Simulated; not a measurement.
## H2Pb (model cell, started as rutile), mode at q = (0, 0, -0.5) of 773.3i cm⁻¹, pattern of space group no. 63: energy from the parent against largest atomic shift, fitted and tested on a withheld row

System: H2Pb (model cell, started as rutile), mode at q = (0, 0, -0.5) of 773.3i cm⁻¹, pattern of space group no. 63, 4 Pb and 8 H in the cell. Cell as run: a = 4.954, b = 4.954, c = 7.519 Å, angles 90.0, 90.0, 90.0°, 12 atoms. From the study “H2Pb (model cell, started as rutile): a soft mode frozen in”.

Method: DFT PBEsol, scalar-relativistic, plane waves, PAW. Settings shared by all rows: cutoff 420 eV, Methfessel-Paxton occupations, smearing width 0.15 eV. Each path keeps the symmetry of its pattern, so a lower phase may lie along a pattern not tried. The q mesh stands for a supercell only 7.5 Å across, so branches between the solved wavevectors are rough. Spin-orbit coupling is left out, which can matter for the heavy elements here. The starting cell was built on a prototype and not taken from a measurement, so the phase need not exist.

The table, with one value held back:

| largest atomic shift (Å) | energy from the parent (meV/atom) |
| --- | --- |
| 0 | 0.00 |
| 0.04 | -0.57 |
| 0.08 | -2.12 |
| 0.14 | ? |
| 0.22 | -12.12 |
| 0.32 | -18.47 |
| 0.45 | -18.40 |
| 0.6 | 2.92 |

**Question.** Fit the rows given and predict the energy from the parent at largest atomic shift = 0.14 Å.

**Law.** Measured from the parent, where it is zero, the energy is expanded in even powers of the amplitude, as for a mode whose two signs are alike. In symbols, E = c2 u² + c4 u⁴ + c6 u⁶, with energy from the parent in meV/atom.

**Fit.** Least squares on 6 rows gives c2 = -303.533, c4 = 1293.15 and c6 = -1187.66.

| largest atomic shift (Å) | computed | fit | computed − fit |
| --- | --- | --- | --- |
| 0.04 | -0.57 | -0.482 | -0.088 |
| 0.08 | -2.12 | -1.890 | -0.230 |
| 0.22 | -12.12 | -11.796 | -0.324 |
| 0.32 | -18.47 | -18.797 | 0.327 |
| 0.45 | -18.40 | -18.300 | -0.100 |
| 0.6 | 2.92 | 2.909 | 0.011 |

The quadratic term is negative, so the parent is unstable along this mode; the fit's minimum lies at u = 0.384 Å, 20.4 meV/atom down.

**Prediction.** At largest atomic shift = 0.14 Å the law predicts -5.461 meV/atom. The computed value is -5.87 meV/atom, 0.409 below the prediction (7.5 % of it). The row lies between fitted rows, so this is an interpolation. The miss is 1.9 times the rms residual of the fit, 0.217.

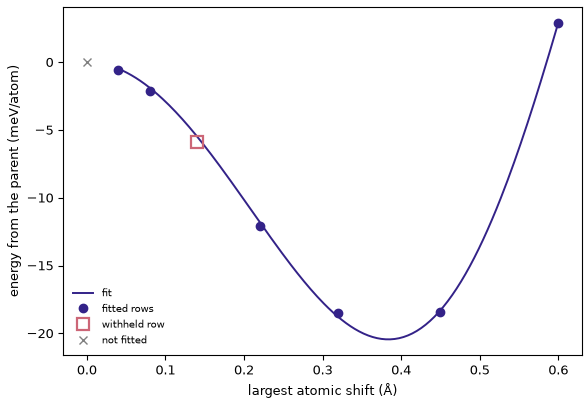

The rows, the fitted law and the withheld row.

Measured cost of this study's runs, whether or not they are used above (PBEsol, H2Pb, cutoff 420 eV), all on 8 threads of Arm Neoverse V1, shared host:

| run | atoms | k-mesh | q-mesh | runs | wall time |
| --- | --- | --- | --- | --- | --- |
| SCF | 6 | 4×4×6 | – | 1 | 1.7 s |
| cell relaxation | 6 | 6×6×8 | – | 3 | 2.3 to 14 s each |
| DFPT phonons | 6 | 6×6×8 | 2×2×2 | 1 | 83 s |
| SCF | 12 | 6×6×4 | – | 8 | 2.9 to 4.2 s each |

[Hosts, paths, dates, database ids (printed as entryN), source tags and the programs' standing remarks are cut or masked in the printed files.]
